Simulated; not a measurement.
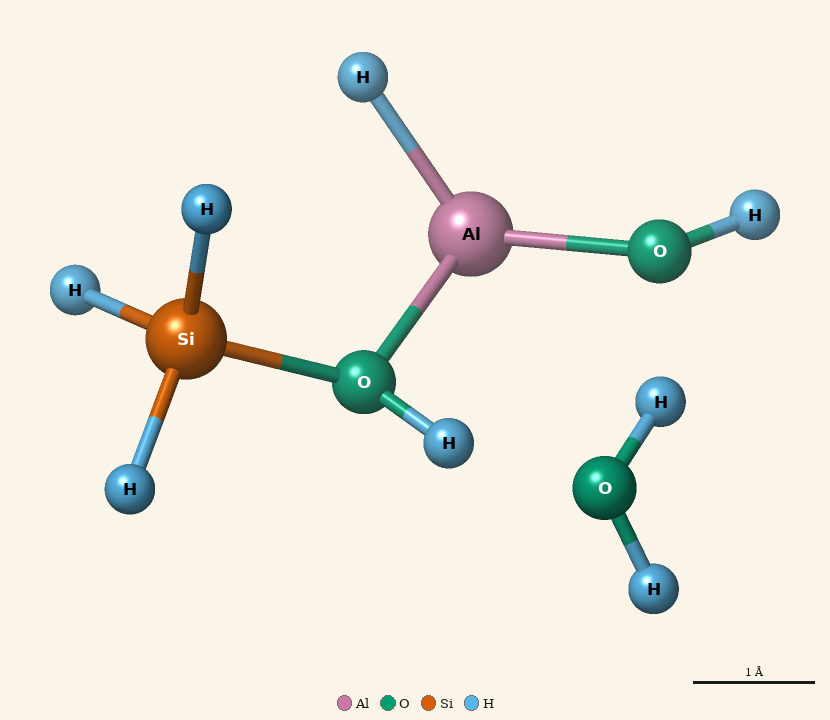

Simulated data, not a measurement (program: the program).

The picture shows a molecular structure as a ball-and-stick model. Every bond is drawn as one stick, whatever its order.

Charge 0, doublet.

What does the picture show?

Formula AlH8O3Si. Judged by distances it falls into 2 fragments: AlH6O2Si, H2O. The point group is C1. It is an open-shell species. Coordination, clear cases only: 1 Al trigonal pyramidal; 1 Si tetrahedral; 2 O bent.

Timing: the PBE0-D4/def2-TZVP run behind this (13 atoms in its input) took 51 s on one NVIDIA H100 GPU, with 4 threads of AMD EPYC 7R13. The host and GPU were shared with other jobs. The program was a development build.
